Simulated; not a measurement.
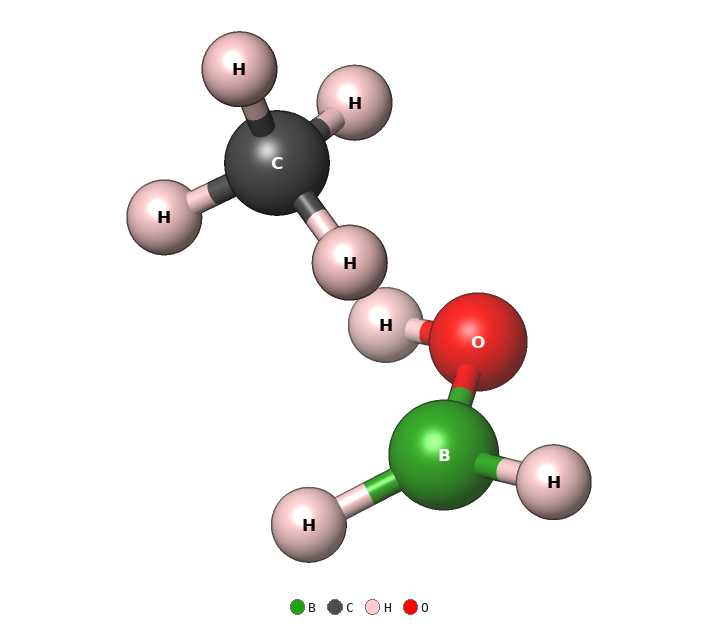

The computed structure is the end point of a PBE0-D4/def2-TZVP optimisation. Level of theory: RKS PBE0-D4/def2-TZVP.

Predict the main results.

The species is CH₇BO.
- dipole moment: 1.56 D
- harmonic zero-point energy: 212.8 kJ/mol
- dispersion correction: −7.3 kJ/mol

Run time: the PBE0-D4/def2-TZVP vibrational analysis behind this (10 atoms in its input) took 73 s on 2 threads (processor not recorded). The program was a development build.
